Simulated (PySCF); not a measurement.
**C₆H₁₀OSi: excited-state calculation**

C₆H₁₀OSi, SMILES C=CCO[SiH2]C#CC, computed with TDDFT PBE0/def2-SVPD, vertical, gas phase, core orbitals frozen in the response (PySCF 2.14.0).

The geometry comes from this level: GFN2-xTB.

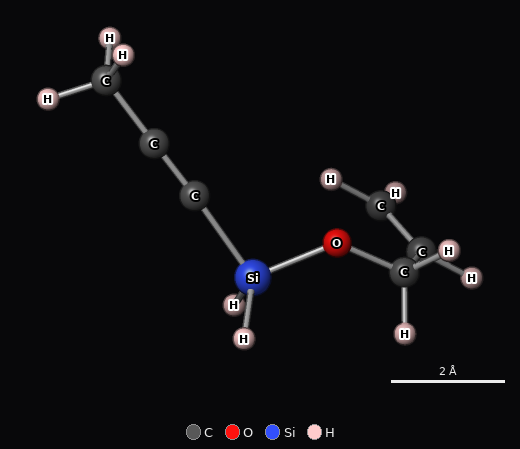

*The structure as given in the input (ball-and-stick view, seen at a tilt).*

Bond lengths as drawn: C–C 1.20 to 1.50 Å, C–H 1.08 to 1.10 Å, C–O 1.39 Å, C–Si 1.84 Å, H–Si 1.47 Å and O–Si 1.62 Å.

Input:
```
{"job": {"kind": "uv", "xc": "PBE0", "basis": "def2-SVPD", "nstates": 6, "ntriplets": 2}, "charge": 0, "multiplicity": 1}
C     -2.208054     1.362186     0.665081
C     -2.782980     0.176421     0.705731
C     -2.177557    -1.086620     0.163746
O     -0.880747    -0.926523    -0.307916
Si     0.529541    -1.036034     0.491448
C      1.706786    -0.276770    -0.703008
C      2.510846     0.229447    -1.443079
C      3.468179     0.839082    -2.340213
H     -1.235206     1.495638     0.222746
H     -2.685085     2.240049     1.065150
H     -3.765046     0.036806     1.138098
H     -2.218976    -1.861663     0.943342
H     -2.790407    -1.437099    -0.679431
H      0.852047    -2.445547     0.756175
H      0.522498    -0.292214     1.759111
H      4.477594     0.712127    -1.948428
H      3.408504     0.372764    -3.323618
H      3.259304     1.904268    -2.441352
```

The first line tells a small driver script what to run in PySCF; the rest is the geometry in Å.

Run as:
```bash
OMP_NUM_THREADS=1 python <driver script> task.json out
```

Output:
```
coarse grid: 15432 points
cycle   1  E = -598.3230015226  dE =  9.125e-01  |g| = 7.180e-01  |ddm| = 8.862e+00
cycle   2  E = -598.1812075431  dE =  1.418e-01  |g| = 1.102e+00  |ddm| = 3.188e+00
cycle   3  E = -598.4299953262  dE = -2.488e-01  |g| = 1.542e-01  |ddm| = 1.799e+00
cycle   4  E = -598.4347110711  dE = -4.716e-03  |g| = 6.715e-02  |ddm| = 3.419e-01
cycle   5  E = -598.4355832847  dE = -8.722e-04  |g| = 3.656e-02  |ddm| = 1.451e-01
cycle   6  E = -598.4359067461  dE = -3.235e-04  |g| = 3.988e-03  |ddm| = 5.503e-02
cycle   7  E = -598.4359107234  dE = -3.977e-06  |g| = 9.254e-04  |ddm| = 1.381e-02
final grid: 144104 points
cycle   8  E = -598.5247745970  dE = -2.937e-05  |g| = 9.027e-03  |ddm| = 1.469e-01
cycle   9  E = -598.5247619116  dE =  1.269e-05  |g| = 1.223e-02  |ddm| = 3.185e-02
cycle  10  E = -598.5247925438  dE = -3.063e-05  |g| = 1.771e-03  |ddm| = 1.664e-02
cycle  11  E = -598.5247932680  dE = -7.242e-07  |g| = 3.260e-04  |ddm| = 3.243e-03
cycle  12  E = -598.5247932855  dE = -1.753e-08  |g| = 1.878e-04  |ddm| = 6.752e-04
cycle  13  E = -598.5247932942  dE = -8.718e-09  |g| = 3.082e-05  |ddm| = 3.601e-04
cycle  14  E = -598.5247932945  dE = -2.242e-10  |g| = 1.245e-05  |ddm| = 8.341e-05
```

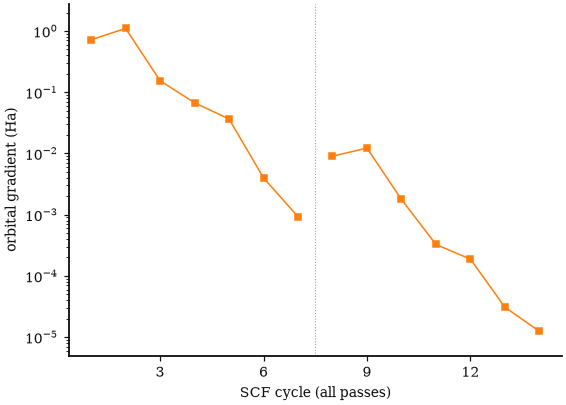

*Convergence of the self-consistent field: orbital gradient against the SCF cycle. The dotted line marks the change from a coarse to the final integration grid.*

The first 7 cycles use a coarse grid, the final grid takes over at cycle 8, and the field converges after 14 cycles in all.

```
converged SCF energy = -598.5247932945

Static polarisability (au): isotropic 100.725, principal 78.555 92.316 131.303

Singlet excitations
state   eV       nm        f      main configurations
  1   5.9049    210.0   0.00067   H-1->L 0.72, H->L 0.13
  2   6.2269    199.1   0.00557   H-2->L 0.57, H-1->L+2 0.28
  3   6.3511    195.2   0.00064   H-2->L+2 0.77, H-2->L+1 0.10
  4   6.5068    190.5   0.01116   H->L 0.79, H-1->L 0.14
  5   6.8134    182.0   0.00018   H-3->L 0.92
  6   7.0812    175.1   0.00800   H-3->L+1 0.35, H->L+1 0.29, H-1->L+1 0.15

Triplet excitations (Tamm-Dancoff, eV): 4.4878 4.9590
```

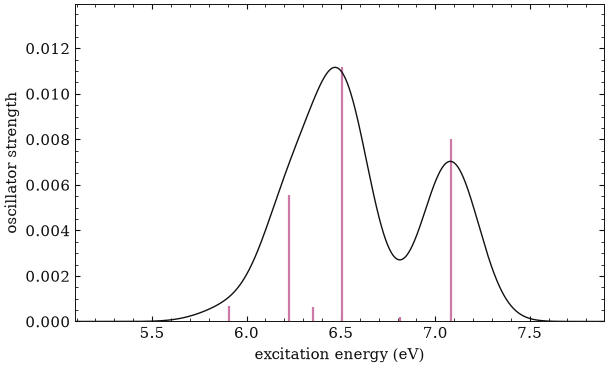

*Computed excitations as sticks (degenerate states added up, dark ones marked on the axis), with a Gaussian envelope of 0.35 eV full width at half maximum, scaled to the tallest.*

Of the 6 states the lowest lies at 5.90 eV (f = 0.001); the strongest line is at 6.51 eV, or 191 nm (f = 0.011).

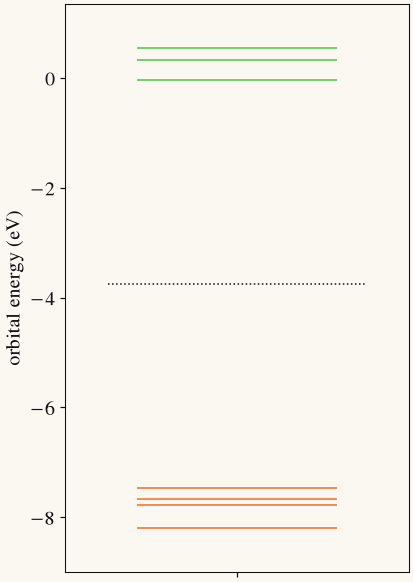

*Orbital energies near the frontier; the dotted line parts filled from empty levels, and levels within 0.02 eV of each other stand side by side.*

Highest filled −7.47 eV, lowest empty −0.03 eV, 7.44 eV apart.

Results in brief:

```csv
quantity,value
outcome,converged
total energy,−598.524793 hartree
HOMO,−7.47 eV
LUMO,−0.03 eV
dipole moment,0.42 D
mean polarisability,100.72 a.u.
lowest singlet excitation,5.90 eV
hardware,"1 CPU thread, shared host"
wall time,55 s
peak memory,0.96 GiB
```

Hardware used: one thread of Arm Neoverse V1. The machine was shared with other jobs.
